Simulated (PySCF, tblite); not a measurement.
# C₄H₁₀Ge₂O: geometry, infrared bands and NMR shifts

Aim: predict the infrared bands and NMR shifts of C₄H₁₀Ge₂O (`[GeH3][O][GeH]1[CH2]C=C[CH2]1`).

Computed with tblite 0.8.0 and PySCF 2.14.0, with density-fitted response routines of our own, on a single molecule in the gas phase. Atoms count from 0, in the outputs and in this text.

**1. The starting structure**

17 atoms, charge 0, multiplicity 1; geometry from: force field or distance geometry start.

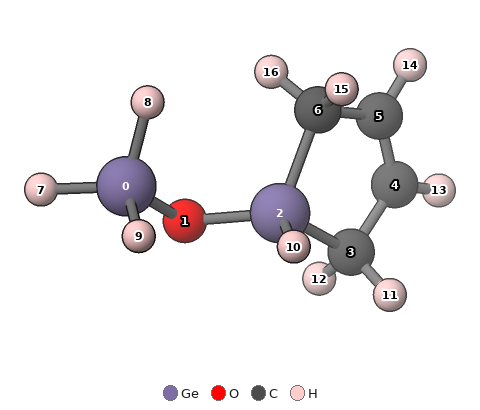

As it starts; germanium purple, oxygen red, carbon dark grey, hydrogen pink, atoms numbered.

**2. Relaxing the molecule with GFN2-xTB**

The job: settings as JSON, then the geometry in Å.

```
{"job": {"kind": "relax", "xc": "GFN2-xTB", "basis": "xTB"}, "charge": 0, "multiplicity": 1}
Ge     2.902100    -0.152500     0.711100
O      1.257900    -0.612100     1.275700
Ge     0.249600    -0.636400    -0.181100
C     -1.553200    -1.186500     0.234000
C     -2.398400     0.015700     0.005500
C     -1.814300     1.142200    -0.436300
C     -0.328100     1.151100    -0.658300
H      3.866500    -0.080900     1.925900
H      2.844900     1.242300     0.038100
H      3.415800    -1.203200    -0.293500
H      0.850800    -1.426600    -1.369600
H     -1.869300    -2.025800    -0.424000
H     -1.622800    -1.500000     1.316800
H     -3.464800    -0.017400     0.163400
H     -2.399600     2.044900    -0.619200
H     -0.101400     1.357700    -1.707500
H      0.157300     1.899400     0.009200
```

Run with:

```sh
> OMP_NUM_THREADS=1 python probes_run.py task.json out
```

This one command runs all jobs of the session in turn.

The program printed:

```text
step      E/eV     max force
  0    -586.57168    1.787
  1    -586.68188    1.189
  2    -586.75278    0.781
  3    -586.80735    0.661
  4    -586.85510    0.467
  5    -586.87243    0.396
  6    -586.89679    0.431
  7    -586.90906    0.395
  8    -586.92134    0.289
  9    -586.92890    0.227
 10    -586.93490    0.236
 11    -586.94016    0.249
 12    -586.94772    0.239
 13    -586.95814    0.328
 14    -586.96968    0.359
 15    -586.97827    0.269
 16    -586.98325    0.161
 17    -586.98757    0.254
 18    -586.99369    0.327
 19    -587.00102    0.276
 20    -587.00742    0.238
 21    -587.01189    0.231
 22    -587.01604    0.206
 23    -587.02105    0.270
 24    -587.02706    0.242
 25    -587.03336    0.204
 26    -587.03930    0.172
 27    -587.04455    0.217
 28    -587.04887    0.224
 29    -587.05203    0.152
 30    -587.05428    0.123
 31    -587.05630    0.137
 32    -587.05864    0.126
 33    -587.06133    0.145
 34    -587.06393    0.109
 35    -587.06624    0.141
 36    -587.06859    0.146
 37    -587.07136    0.131
 38    -587.07454    0.130
 39    -587.07758    0.194
 40    -587.08035    0.157
 41    -587.08345    0.136
 42    -587.08735    0.140
 43    -587.08931    0.115
 44    -587.09172    0.108
 45    -587.09310    0.107
 46    -587.09446    0.088
 47    -587.09552    0.068
 48    -587.09626    0.059
 49    -587.09665    0.047
 50    -587.09695    0.048
 51    -587.09728    0.060
 52    -587.09760    0.049
 53    -587.09782    0.028
 54    -587.09795    0.023
 55    -587.09805    0.024
 56    -587.09816    0.028
 57    -587.09828    0.031
 58    -587.09840    0.031
 59    -587.09850    0.028
 60    -587.09860    0.027
 61    -587.09870    0.024
 62    -587.09881    0.032
 63    -587.09891    0.025
 64    -587.09898    0.019
 65    -587.09904    0.018
 66    -587.09909    0.021
 67    -587.09914    0.021
 68    -587.09918    0.014
 69    -587.09922    0.014
 70    -587.09925    0.016
 71    -587.09929    0.021
 72    -587.09934    0.019
 73    -587.09939    0.014
 74    -587.09942    0.011
 75    -587.09944    0.013
 76    -587.09947    0.017
 77    -587.09952    0.018
 78    -587.09959    0.025
 79    -587.09970    0.033
 80    -587.09986    0.037
 81    -587.10007    0.036
 82    -587.10032    0.037
 83    -587.10059    0.042
 84    -587.10087    0.043
 85    -587.10117    0.049
 86    -587.10157    0.052
 87    -587.10216    0.059
 88    -587.10297    0.062
 89    -587.10392    0.073
 90    -587.10474    0.080
 91    -587.10377    0.136
 92    -587.10566    0.059
 93    -587.10595    0.042
 94    -587.10660    0.043
 95    -587.10698    0.045
 96    -587.10749    0.068
 97    -587.10795    0.062
 98    -587.10814    0.066
 99    -587.10854    0.041
100    -587.10901    0.037
101    -587.10934    0.034
102    -587.10953    0.034
103    -587.10967    0.026
104    -587.10986    0.025
105    -587.10999    0.025
106    -587.11013    0.026
107    -587.11023    0.026
108    -587.11032    0.020
109    -587.11041    0.015
110    -587.11048    0.016
111    -587.11053    0.015
112    -587.11057    0.017
113    -587.11061    0.015
114    -587.11066    0.017
115    -587.11074    0.024
116    -587.11082    0.025
117    -587.11089    0.022
118    -587.11095    0.025
119    -587.11103    0.026
120    -587.11117    0.032
121    -587.11142    0.053
122    -587.11180    0.068
123    -587.11233    0.075
124    -587.10905    0.223
125    -587.11346    0.057
126    -587.11437    0.059
127    -587.10918    0.153
128    -587.11436    0.124
129    -587.11314    0.252
130    -587.11761    0.066
131    -587.11823    0.257
132    -587.12499    0.161
133    -587.12863    0.294
134    -587.13799    0.176
135    -587.14897    0.082
136    -587.15065    0.334
137    -587.15837    0.115
138    -587.16187    0.087
139    -587.16537    0.138
140    -587.16800    0.065
141    -587.16909    0.069
142    -587.17008    0.070
143    -587.17065    0.063
144    -587.17140    0.056
145    -587.17269    0.054
146    -587.17329    0.037
147    -587.17354    0.045
148    -587.17370    0.042
149    -587.17384    0.030
150    -587.17393    0.028
151    -587.17405    0.025
152    -587.17417    0.025
153    -587.17426    0.024
154    -587.17432    0.023
155    -587.17438    0.020
156    -587.17443    0.015
157    -587.17446    0.014
158    -587.17449    0.014
159    -587.17452    0.013
160    -587.17455    0.014
161    -587.17460    0.021
162    -587.17464    0.023
163    -587.17469    0.022
164    -587.17474    0.018
165    -587.17480    0.017
166    -587.17487    0.022
167    -587.17494    0.025
168    -587.17502    0.018
169    -587.17508    0.024
170    -587.17513    0.025
171    -587.17516    0.021
172    -587.17518    0.014
173    -587.17520    0.010
174    -587.17522    0.009
```

Hardware: 1 thread of Arm Neoverse N1, shared host.

The steps of the relaxation: (not every step is listed)

```
step  energy from step 0 (eV)  largest force (eV/Å)
   0                   0.0000                1.7866
   1                  -0.1102                1.1890
   2                  -0.1811                0.7813
   3                  -0.2357                0.6606
   4                  -0.2834                0.4668
   5                  -0.3007                0.3958
   6                  -0.3251                0.4313
   7                  -0.3374                0.3955
   8                  -0.3497                0.2894
  24                  -0.4554                0.2417
  40                  -0.5087                0.1574
  56                  -0.5265                0.0278
  72                  -0.5277                0.0191
  88                  -0.5313                0.0621
 104                  -0.5382                0.0252
 120                  -0.5395                0.0320
 136                  -0.5790                0.3343
 152                  -0.6025                0.0248
 168                  -0.6033                0.0185
 169                  -0.6034                0.0242
 170                  -0.6034                0.0254
 171                  -0.6035                0.0214
 172                  -0.6035                0.0143
 173                  -0.6035                0.0104
 174                  -0.6035                0.0087
```

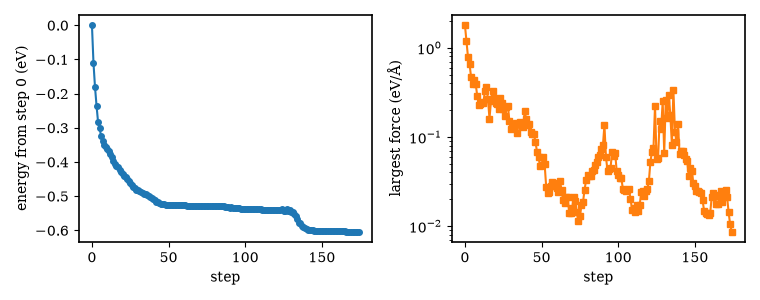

Energy and largest force along the relaxation.

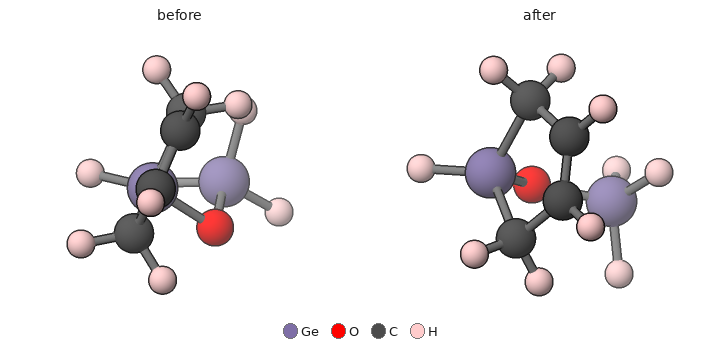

The geometry before (left) and after (right).

Close pairs (by a distance rule), those that changed most:

| bond | before (Å) | after (Å) | change (Å) |
| --- | --- | --- | --- |
| Ge2–C3 | 1.930 | 1.994 | +0.064 |
| Ge0–O1 | 1.798 | 1.736 | -0.062 |
| Ge2–C6 | 1.938 | 1.993 | +0.055 |
| Ge0–H7 | 1.553 | 1.501 | -0.051 |
| Ge0–H8 | 1.550 | 1.502 | -0.047 |
| Ge0–H9 | 1.542 | 1.496 | -0.046 |
| C3–H12 | 1.129 | 1.091 | -0.038 |
| Ge2–H10 | 1.549 | 1.518 | -0.031 |

The final coordinates are the input of the step that follows.

**3. Vibrational analysis with GFN2-xTB**

The job: settings as JSON, then the geometry in Å.

```
{"job": {"kind": "ir", "xc": "GFN2-xTB", "basis": "xTB"}, "charge": 0, "multiplicity": 1}
Ge     2.503856    -0.114740     1.106696
O      1.776275    -0.804908    -0.310945
Ge     0.164850    -0.826542    -1.036912
C     -1.263275    -1.157160     0.315012
C     -1.800166     0.224060     0.546700
C     -1.442934     1.233084    -0.234629
C     -0.491467     1.024968    -1.374949
H      2.387886    -1.120052     2.215653
H      1.814617     1.166822     1.479922
H      3.925326     0.106144     0.695604
H      0.412033    -1.796429    -2.178059
H     -2.048739    -1.807753    -0.071979
H     -0.904024    -1.598308     1.246127
H     -2.488757     0.364927     1.368973
H     -1.827532     2.231479    -0.075697
H     -1.019490     1.104632    -2.326084
H      0.294544     1.781806    -1.375343
```

The program printed:

```text
mode    cm-1     km/mol
  1       7.0      0.11
  2      37.1      0.21
  3      45.5      1.43
  4      81.4      1.35
  5     172.1      7.18
  6     175.0      8.76
  7     323.3      0.85
  8     358.7      0.05
  9     372.5     38.01
 10     514.7      0.04
 11     531.7    109.96
 12     566.1     91.30
 13     588.3     82.79
 14     601.0     64.85
 15     631.3    600.26
 16     664.3    201.04
 17     698.0     59.90
 18     728.4      1.74
 19     758.5     29.52
 20     774.5      6.63
 21     792.8     99.43
 22     802.4    155.14
 23     814.7    178.55
 24     906.3      0.00
 25     959.5      1.60
 26    1006.6     14.00
 27    1073.3      1.37
 28    1086.4      9.55
 29    1119.6     13.00
 30    1182.7      0.00
 31    1213.8      2.26
 32    1320.0     10.56
 33    1427.0      3.53
 34    1432.9     12.50
 35    1697.0     16.70
 36    1861.0    442.70
 37    1926.0    128.02
 38    1996.6    502.14
 39    2034.7    476.61
 40    2947.0     68.65
 41    2947.5      3.35
 42    2964.9      2.20
 43    2967.3     47.19
 44    3047.3     20.20
 45    3062.4     94.40
```

Hardware: 1 thread of Arm Neoverse N1, shared host.

Which atoms move in the most intense modes:

```csv
cm⁻¹,km/mol,atoms
631,600.3,"O1 32 %, H8 22 %, H10 15 %"
664,201.0,"H16 13 %, C6 13 %, C3 12 %, H12 12 %"
802,155.1,"H9 51 %, H7 29 %, H8 14 %"
815,178.6,"H7 52 %, H8 42 %"
1861,442.7,H10 98 %
1926,128.0,"H8 47 %, H7 36 %, H9 16 %"
1997,502.1,"H7 54 %, H8 44 %"
2035,476.6,H9 82 %
```

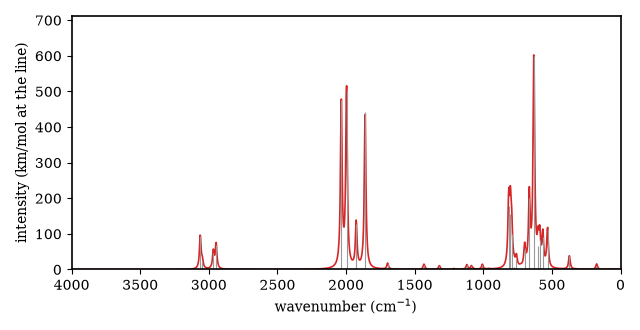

The infrared spectrum from these modes, unscaled. Lines are broadened to a width of 14 cm⁻¹ (Lorentzian).

**4. NMR shieldings: PBE0/pcSseg-1**

Same as in step 3 but for these lines:

```diff
@@ -1,2 +1,2 @@
-{"job": {"kind": "ir", "xc": "GFN2-xTB", "basis": "xTB"}, "charge": 0, "multiplicity": 1}
+{"job": {"kind": "nmr", "xc": "PBE0", "basis": "pcSseg-1"}, "charge": 0, "multiplicity": 1}
 Ge     2.503856    -0.114740     1.106696
```

Level: GIAO PBE0/pcSseg-1 NMR shielding, non-relativistic, gas phase.

The program printed:

```text
coarse grid: 65456 points
cycle   1  E = -4386.1929081663  dE = -4.905e-01  |g| = 1.483e+00  |ddm| = 3.998e+00
cycle   2  E = -4385.7434843951  dE =  4.494e-01  |g| = 2.082e+00  |ddm| = 2.195e+00
cycle   3  E = -4386.3798776726  dE = -6.364e-01  |g| = 4.750e-01  |ddm| = 1.780e+00
cycle   4  E = -4386.4200071524  dE = -4.013e-02  |g| = 9.675e-02  |ddm| = 3.769e-01
cycle   5  E = -4386.4212304371  dE = -1.223e-03  |g| = 1.751e-02  |ddm| = 7.562e-02
cycle   6  E = -4386.4212914871  dE = -6.105e-05  |g| = 7.050e-03  |ddm| = 1.892e-02
cycle   7  E = -4386.4213002289  dE = -8.742e-06  |g| = 8.612e-04  |ddm| = 5.185e-03
final grid: 135840 points
cycle   8  E = -4386.4213602105  dE =  1.299e-07  |g| = 1.376e-03  |ddm| = 3.511e-03
cycle   9  E = -4386.4213592270  dE =  9.835e-07  |g| = 2.459e-03  |ddm| = 3.110e-03
cycle  10  E = -4386.4213606402  dE = -1.413e-06  |g| = 1.411e-04  |ddm| = 2.025e-03
cycle  11  E = -4386.4213606430  dE = -2.892e-09  |g| = 2.112e-05  |ddm| = 1.003e-04
cycle  12  E = -4386.4213606431  dE = -6.366e-11  |g| = 7.659e-06  |ddm| = 2.184e-05
converged SCF energy = -4386.4213606431

GIAO shielding tensors (ppm)
atom      isotropic    diamagn.    paramagn.     s11        s22        s33       span
  0 Ge    1411.626    2756.739   -1345.114   1285.779   1301.945   1647.153    361.374
  1 O      341.124     409.144     -68.020    248.497    377.706    397.170    148.673
  2 Ge    1249.752    2754.903   -1505.152   1166.262   1245.434   1337.559    171.296
  3 C      163.304     253.464     -90.160    153.194    158.911    177.809     24.615
  4 C       49.111     255.844    -206.733    -59.036     60.772    145.598    204.634
  5 C       48.147     255.690    -207.543    -59.975     58.377    146.039    206.014
  6 C      162.627     253.377     -90.750    152.274    157.495    178.111     25.837
  7 H       26.814      29.320      -2.506     19.691     22.850     37.902     18.211
  8 H       26.930      30.354      -3.425     19.193     25.099     36.497     17.303
  9 H       26.827      28.584      -1.757     19.560     22.222     38.699     19.139
 10 H       25.658      28.319      -2.661     18.312     20.990     37.672     19.360
 11 H       30.027      30.054      -0.027     25.091     26.784     38.206     13.115
 12 H       29.903      32.054      -2.151     25.644     27.890     36.175     10.531
 13 H       25.386      31.154      -5.768     22.722     26.333     27.102      4.380
 14 H       25.339      31.032      -5.694     22.712     26.316     26.987      4.275
 15 H       30.003      29.947       0.056     25.109     26.797     38.104     12.996
 16 H       29.912      31.739      -1.827     25.789     27.772     36.175     10.386
```

Wall time 86 s (1 thread of Arm Neoverse N1, shared host); peak memory 0.95 GiB.

Shifts follow as δ = σ(reference) − σ, with reference shieldings (ppm) from runs at the same level and on the same kind of geometry: ¹H TMS 31.72, ¹³C TMS 186.9, ¹⁷O H2O 336.1, ⁷³Ge GeMe4 1331. The references are single molecules in the gas phase, so shifts against H2O, NH3, PH3, H3PO4 or CFCl3 are not on the usual liquid scales and can be off by tens of ppm. Atoms listed in one row are averaged.

| atoms | environment | σ (ppm) | δ (ppm) |
| --- | --- | --- | --- |
| C4, C5 | alkene CH | 48.6 | 138.3 |
| C3, C6 | allylic sp3 CH2 bonded to Ge | 163.0 | 24.0 |
| H13, H14 | hydrogen on an alkene CH | 25.36 | 6.35 |
| H10 | hydrogen on a germanium bonded to 2 C, O, in a 5-membered ring | 25.66 | 6.06 |
| H7, H8, H9 | hydrogen on a germanium bonded to O | 26.86 | 4.86 |
| H12, H16 | hydrogen on an allylic sp3 CH2 bonded to Ge | 29.91 | 1.81 |
| H11, H15 | hydrogen on an allylic sp3 CH2 bonded to Ge | 30.02 | 1.70 |
| Ge2 | germanium bonded to 2 C, O, H, in a 5-membered ring | 1250 | 81 |
| Ge0 | germanium bonded to O, 3 H | 1412 | -81 |
| O1 | oxygen bonded to 2 Ge | 341.1 | -5.0 |

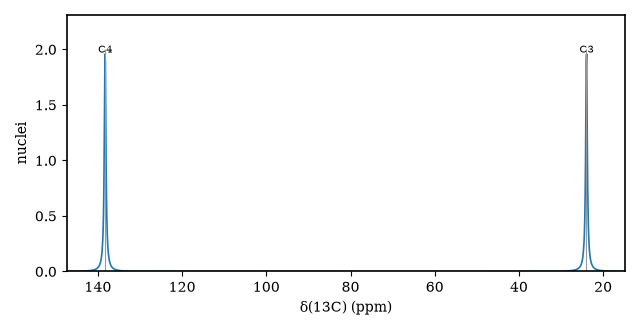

¹³C lines at the computed shifts, without couplings. Lines are broadened to a width of 0.46 ppm (Lorentzian).

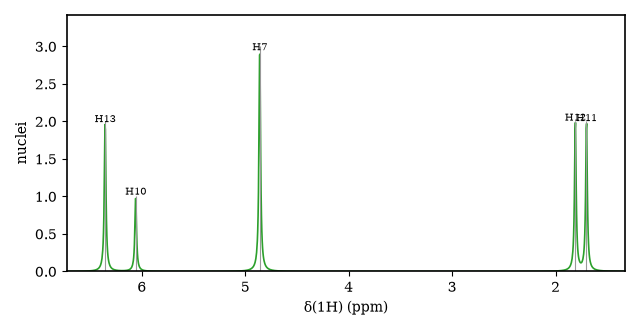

¹H lines at the computed shifts, without couplings. Lines are broadened to a width of 0.02 ppm (Lorentzian).

Charges from the same density, by scheme (e):

```
 atoms  Mulliken    IAO  Hirshfeld  ESP fit
   Ge0      0.55   0.74       0.38     0.46
    O1     -0.92  -0.83      -0.35    -0.48
   Ge2      0.93   0.98       0.45     0.46
C3, C6     -0.47  -0.53      -0.16    -0.18
C4, C5     -0.15  -0.16      -0.06    -0.16
```

IAO charges:

Ge0 0.74; O1 -0.83; Ge2 0.98; C3 -0.53; C4 -0.16; C5 -0.16; C6 -0.53; H7 -0.11; H8 -0.12; H9 -0.10; H10 -0.09; H11 0.16; H12 0.15; H13 0.15; H14 0.15; H15 0.16; H16 0.15

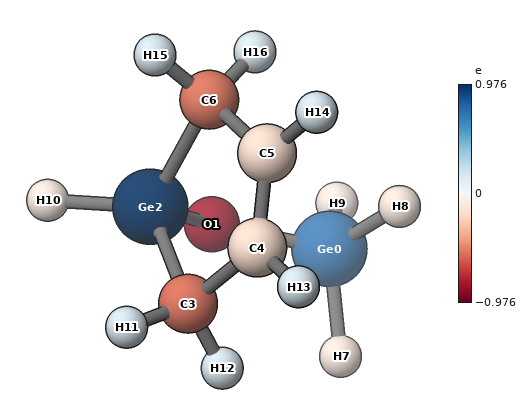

IAO charges, as colours on the atoms.

Mayer bond orders: Ge0–O1 0.83, O1–Ge2 0.80, Ge2–C3 0.92, C3–C4 1.01, C4–C5 1.90, C5–C6 1.01, C6–Ge2 0.92.

Ring of atoms Ge2, C3, C4, C5, C6: NICS(0) -2.6, NICS(1) -3.4, NICS(1)zz -3.8 ppm (means of both faces).

**5. Outcome**

| quantity | value |
| --- | --- |
| strongest single infrared mode (GFN2-xTB) | 631 cm⁻¹, 600 km/mol |
| zero-point energy (GFN2-xTB) | 73.2 kcal/mol |
| ¹³C shifts against TMS (PBE0/pcSseg-1, means over atoms taken as alike) | 138.3, 24.0 ppm |
| ¹H shifts against TMS (PBE0/pcSseg-1, means over atoms taken as alike) | 6.35, 6.06, 4.86, 1.81, 1.70 ppm |
| ⁷³Ge shifts against GeMe4 (PBE0/pcSseg-1) | 81, -81 ppm |
| ¹⁷O shifts against H2O (PBE0/pcSseg-1) | -5.0 ppm |

In words: Over 174 steps the energy fell by 0.604 eV; of the close pairs, Ge2–C3 changed most, 1.930 to 1.994 Å. No mode is imaginary among the 45: a minimum at this level. The strongest single mode, at 631 cm⁻¹, is spread over many atoms; the largest shares are those of O1, H8. Unscaled tight-binding wavenumbers are off by several per cent, some by more. Its intensities can rank the bands wrongly. C4, C5 (mean) (alkene CH) lies farthest downfield among carbon, at 138.3 ppm; as expected for a trigonal carbon in a double bond. The most deshielded hydrogen is H13, H14 (mean) (hydrogen on an alkene CH), at 6.35 ppm: attached to an sp2 carbon and in the plane of the double bond. At PBE0/pcSseg-1: The widest tensor belongs to Ge0: span 361 ppm, with a paramagnetic part of -1345 ppm. Spin-orbit coupling is left out, which matters for shieldings and couplings at and beside the heavy atoms.
